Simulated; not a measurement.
# Structural relaxation of a frame of liquid 80GeO2-20CaO (mol %) from 3000 K (98 atoms), part 3 of 3

How does a frame of liquid 80GeO2-20CaO (mol %) from 3000 K (98 atoms) relax, and what do bonds, charges and levels look like afterwards?

Kohn-Sham DFT, RPBE, PAW (set soft_2), plane waves.

The cell: 28 Ge, 7 Ca and 63 O. The network of bonds at the start is that of the classical potential that made the cell. The Brillouin zone is sampled at Γ only, in a cell whose shortest periodic width is 11 Å.

So far, density (g/cm³): step 4 (local order after relaxation) 3.67.

## (5) Single point at the relaxed geometry

The electronic structure is read at the final geometry, in a run of its own.

Contents of input.yaml:

```yaml
crystal:
  lattice:
    - [11.4603, 0.0, 0.0]
    - [0.0, 11.4603, 0.0]
    - [0.0, 0.0, 11.4603]
  atoms:
    - { symbol: Ge, position: [0.08438, 0.12959, 0.52716] }
    - { symbol: Ge, position: [0.56183, 0.09634, 0.05966] }
    - { symbol: Ge, position: [0.85449, 0.98087, 0.82992] }
    - { symbol: Ge, position: [0.70161, 0.02492, 0.36211] }
    [... 88 atom lines left out ...]
    - { symbol: O, position: [0.54789, 0.4967, 0.04375] }
    - { symbol: O, position: [0.13623, 0.56407, 0.96521] }
    - { symbol: O, position: [0.77015, 0.93134, 0.71213] }
    - { symbol: O, position: [0.83105, 0.13345, 0.86148] }
    - { symbol: O, position: [0.07523, 0.74982, 0.35085] }
    - { symbol: O, position: [0.5628, 0.81623, 0.60232] }
kpoints:
  mp_grid: { grid: [1, 1, 1] }
hamiltonian:
  xc: rpbe
scf:
  occupations: { method: fixed }
output:
  forces: true
  stress: true
  populations: true
  dos:
    method: { smearing: { sigma: 0.1 } }
    de: 0.1
    projected: { site_lists: { Ca: [Ca], Ge: [Ge], O: [O] } }
  eigenvalues: true
  write_density: true
  write_potential: true
  volumetric_format: npy
  elf: true
```

On the command line:

```
$ dft run input.yaml --threads 4 --pin off --max-ram 8192MiB --backend cpu --events-out ev --progress --plain --runs-dir out
```

Numbers of over 12 decimals in the logs are rounded to 6 here.

The log of the run:

```text
[...]
Crystal: 98 atoms, lattice volume = 1505.178 Å³
Basis set: ecut = 420 eV, 29423 PW (Γ), exchange–correlation on 160×160×160 points (8 copies of the dense FFT grid, shifted against one another)
Bands: 518, of which v1, the nominal top of the filled ones, is band 420 counted from 1 (419 counted from 0)
Symmetry: 1 space group operations
[...]
k-points: 1
[...]
SCF iter   1: F=—  HF=-169041.976104 eV  |F-HF|=—  |Δ(HF+E_count)|=         —  Δρ=5.02e-3  dr2=4.72e-1  ethr=1.77e-3  ⟨swp⟩=5.0  Hψ=1678  notcnv=0  defer=94
[...]
SCF iter  10: F=-169041.898894 eV  HF=-169041.898894 eV  |F-HF|=2.29e-8  |Δ(HF+E_count)|=   3.57e-7  Δρ=1.98e-6  dr2=5.65e-8  ethr=1.19e-11  ⟨swp⟩=19.0  Hψ=4551  notcnv=0
SCF 1 converged in 10 iterations: F = -169041.898894 eV  dr2 = 5.65e-8
[...]
SCF converged after 10 iterations
Free energy (F): -169041.898894 eV
[...]
Internal energy: -169041.898894 eV  (E = F + TS)
E sigma→0 (E₀):  -169041.898894 eV
Fermi energy:    4.587869 eV
[...]
--- Forces (eV/Å), atoms counted from 1 ---
  atom   1  Ge     0.00131504     0.00582954     0.01608639
  atom   2  Ge    -0.00017583     0.00609373     0.00380109
  atom   3  Ge     0.01811696     0.01330318    -0.02218133
  atom   4  Ge     0.01744633    -0.00064235    -0.01158326
  atom   5  Ge     0.00647545    -0.00864125    -0.00655710
  atom   6  Ge     0.03365375     0.03060924     0.00108010
  atom   7  Ge    -0.00692296     0.01943389    -0.00694409
  atom   8  Ge    -0.00221014     0.00509664    -0.00920412
  atom   9  Ge    -0.01416065    -0.01073189    -0.00530172
  atom  10  Ge     0.00896772     0.00965802    -0.04414657
  atom  11  Ge     0.01275898    -0.01595766    -0.00259178
  atom  12  Ge    -0.00101206     0.00342000     0.00189987
  atom  13  Ge    -0.01251522    -0.00756402    -0.00019868
  atom  14  Ge     0.00051717     0.02617359    -0.00434527
[...]
atom  97  O      0.00612074     0.00690374     0.00813806
  atom  98  O      0.01249893     0.02613548     0.00734270
  max |Σ_I F_I| component: 6.50e-5 eV/Å
--- Stress (GPa, compression-positive) ---
       -0.569336       0.593976      -0.244152
        0.593976      -0.339616      -0.363163
       -0.244152      -0.363163       1.747264
  P = ⅓ Tr σ = 0.2794 GPa (2.794 kbar)
--- Band table (eV) ---
[...]
--- Löwdin populations: 98 sites ---
  site symbol       q [e]
     0     Ge     12.4679
     1     Ge     12.4116
     2     Ge     12.4052
[...]
97      O      6.9942
  spilling = 0.006399 (of n_electrons = 840.000000)
```

Run time: 41 s. Hardware: 4 threads of Arm Neoverse V1, shared host; peak memory 2.3 GiB.

The run gave:

```
free energy                                      : -169041.8989 eV
free energy per atom                             : -1724.9173 eV/atom
SCF cycles                                       : 10
pressure                                         : 0.2794 GPa
r.m.s. force component                           : 0.0122 eV/Å
longest force                                    : 0.04839 eV/Å
Fermi energy                                     : 4.588 eV
gap (highest filled to lowest empty level) : 1.468 eV
spilling of the projection                       : 0.006399
```

Löwdin charges by element and coordination (they lack the spilled electrons, 0.055 e an atom on average):

```
element  coordination  atoms  mean charge (e)  spread   least    most
     Ca           all      7             1.78  0.0099    1.77    1.80
     Ca             4      2             1.79  0.0129    1.77    1.80
     Ca             5      4             1.77  0.0048    1.77    1.78
     Ca             6      1             1.78       0    1.78    1.78
     Ge           all     28             1.54  0.0406    1.44    1.60
     Ge             4     24             1.55  0.0394    1.44    1.60
     Ge             5      4             1.51  0.0263    1.47    1.54
      O           all     63           -0.798  0.0912   -1.06  -0.703
      O             2     39           -0.752   0.049  -0.936  -0.703
      O             3     24           -0.871  0.0962   -1.06  -0.705
```

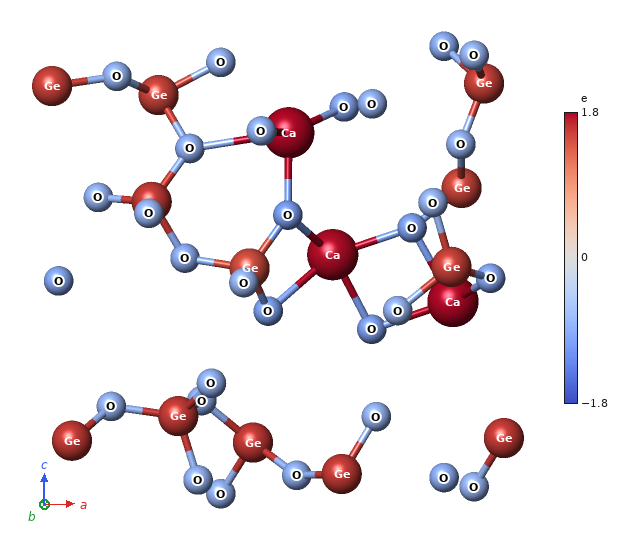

Atoms coloured by Löwdin charge. Drawn is a slice 4 Å thick, seen along the normal of the ac plane. Bonds to atoms that aren't drawn are left out.

Density of states as counts of states in windows of 1 eV (from the Fermi level), total and the larger projections:

```
from (eV)  to (eV)  total   O p  Ge p  Ge s
      -10       -9   12.6   6.9   0.4   4.5
       -9       -8   14.2   8.0   0.8   4.3
       -8       -7   14.0   8.2   1.2   3.3
       -7       -6   15.0   9.5   2.0   2.4
       -6       -5   36.1  26.3   7.8   0.7
       -5       -4   34.1  25.8   5.6   0.6
       -4       -3   51.9  43.2   5.1   0.5
       -3       -2   81.5  75.4   2.8   0.3
       -2       -1   85.1  81.5   1.2   0.2
       -1        0   31.6  30.1   0.5   0.1
        0        1    1.4   1.3   0.0   0.0
        1        2    2.0   0.4   0.1   0.9
        2        3    5.3   1.6   0.6   2.2
        3        4   13.6   4.0   1.6   5.6
        4        5   18.0   4.9   2.7   6.2
```

With fixed occupations the program's Fermi level is the highest filled level; weight inside the gap is the broadening of levels at its edges.

Between -26 and -10 eV lie 449 more states.

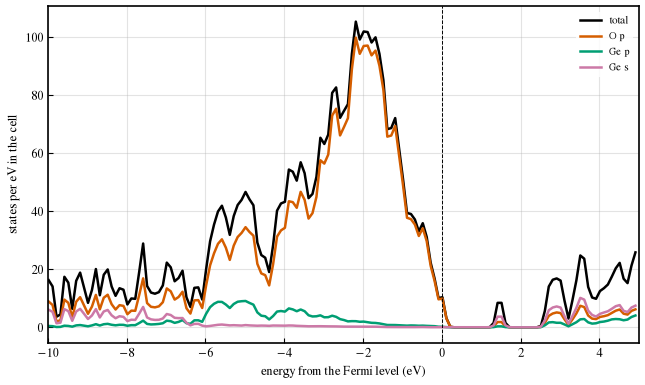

Total and projected density of states, with the broadening of the input.

The levels nearest the highest filled one (over half full), pooled over k-points and spins:

```
level less the highest filled one (eV)  occupation
                                -0.482           2
                                -0.403           2
                                -0.398           2
                                -0.268           2
                                -0.193           2
                                     0           2
                                  1.47           0
                                  2.71           0
                                  2.83           0
                                  2.95           0
                                  3.06           0
                                  3.37           0
```

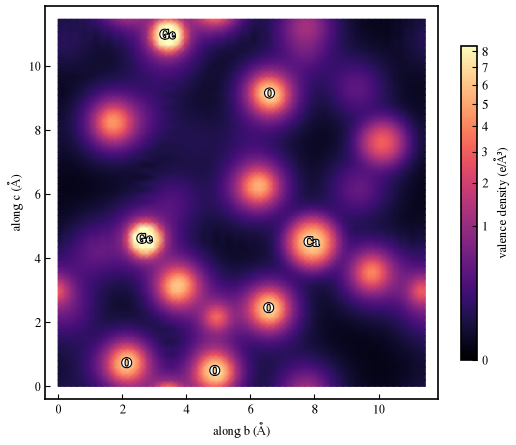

Valence density in the bc plane at fractional x = 0.319, with atoms of Ge and Ca and O within 0.2 Å of it. It is the smooth field of the valence electrons, not physical close to the nuclei. The colour scale is stretched toward low values.

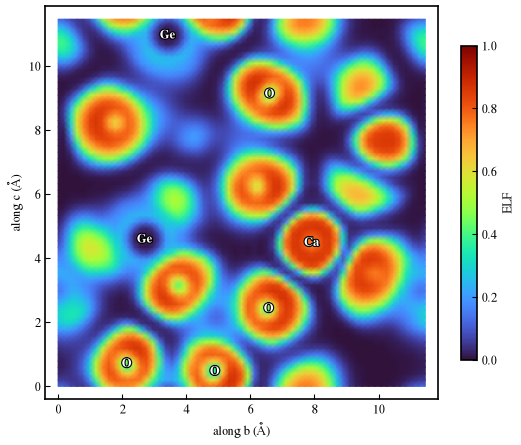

ELF in the bc plane at fractional x = 0.319, with atoms of Ge and Ca and O within 0.2 Å of it. It is the smooth field of the valence electrons, not physical close to the nuclei.

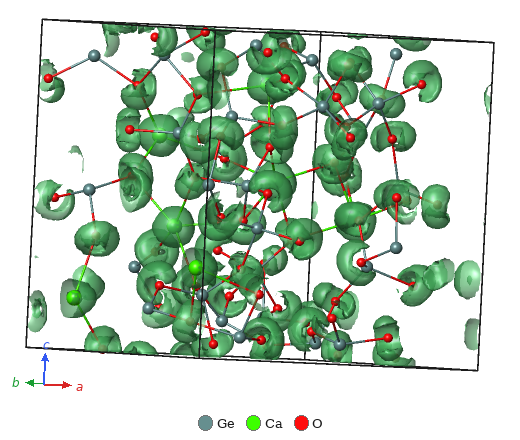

Surface of ELF = 0.81. Bonds to atoms that aren't drawn are left out.

Mean Löwdin charges: Ca +1.78, Ge +1.54, O -0.80 e (they miss 0.64 % of the electrons, so they add up to more than the cell's charge). The largest share in the top eV of filled states is O p (97 % of the projected weight), and in the lowest eV of empty states Ge s (44 % of the projected weight).

A closer look about Ge6, which has 5 bonded neighbours where the commonest count for Ge is 4: 13 atoms, nearest first, numbered in the order of the input, with positions taken from that point.

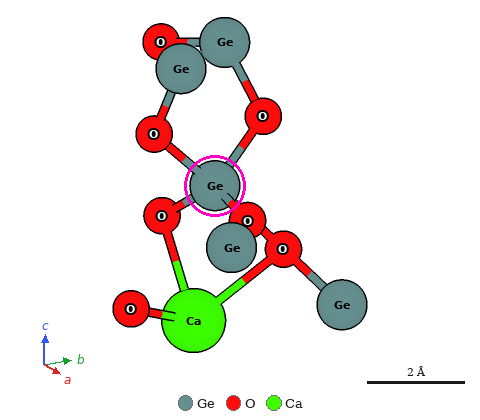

The atoms of the table, within 3.8 Å (arrows a, b, c point along x, y, z); some may hide others; the central atom is ringed.

```
atom      x      y      z  distance (Å)  bonds  Löwdin charge (e)
 Ge6   0.00   0.00   0.00          0.00      5               1.50
 O52  -1.35  -0.47  -1.01          1.75      3              -0.98
 O68  -0.31   1.27   1.25          1.81      2              -0.75
 O75   1.81  -0.21  -0.17          1.83      2              -0.74
 O91  -0.12  -1.42   1.28          1.92      2              -0.73
 O53   0.35   1.49  -1.48          2.13      3              -0.83
Ca31  -0.25  -0.26  -2.99          3.01      5               1.77
 Ge5  -1.56   0.99   2.52          3.12      4               1.50
Ge14   0.51  -1.19   2.88          3.16      4               1.52
 O65   0.61  -2.24  -2.21          3.20      2              -0.90
Ge22   3.14  -1.33  -0.20          3.42      4               1.56
Ge27   1.74   2.14  -2.35          3.63      4               1.44
 O38  -3.09   0.34   2.14          3.77      2              -0.91
```

The column of bonds counts only the pairs O-Ge within 2.27 Å, O-Ca within 2.83 Å; other neighbours, such as metal atoms beside each other in a compound, aren't counted, and periodic images can show an atom twice.

## (6) Outcome

```json
{
  "energy change in the relaxation": "-468.8 meV/atom",
  "r.m.s. displacement": "0.808 Å",
  "largest displacement": "1.777 Å",
  "free energy per atom": "-1724.9173 eV/atom",
  "pressure": "0.2794 GPa",
  "r.m.s. force component": "0.0122 eV/Å",
  "gap (highest filled to lowest empty level)": "1.468 eV",
  "wall time of the 3 DFT runs": "13 min"
}
```

What this shows: Relaxation lowers the energy by 469 meV/atom and moves atoms by 0.81 Å r.m.s.; the r.m.s. force component goes from 2.5 to 0.012 eV/Å, the pressure goes from 8.9 to 0.28 GPa. By the final cutoffs 12 of 140 bonded pairs parted and 22 joined. From the first step to the last the energy fell by 45.941 eV, and the largest move was 1.78 Å (O85). The O-Ca bonds change most in mean length: from 2.474 Å (spread 0.204) to 2.384 Å (spread 0.124), and their number from 27 to 34. With the cutoffs above, 57 % of Ca atoms have 5, 86 % of Ge atoms have 4 and 62 % of O atoms have 2 bonded neighbours. 81 % of the oxygens bridge two formers (Ge) and 18 % are non-bridging; 2 % join three. The highest filled and lowest empty levels differ by 1.47 eV (at Γ alone); a semilocal functional tends to put such gaps too low. In a disordered cell it changes from sample to sample and from frame to frame.

**Limits.** The starting topology of bonds comes from the classical model; in DFT 12 of its 140 bonded pairs passed out of the cutoffs and 22 came within them.

[Logs are printed without paths, hosts, clocks, repeated set-up lines and the standing remarks that a program may print on its own settings, such as how far it seeks lower states.]

[Hosts, paths, dates, database ids (printed as entryN), source tags and the programs' standing remarks are cut or masked in the printed files.]
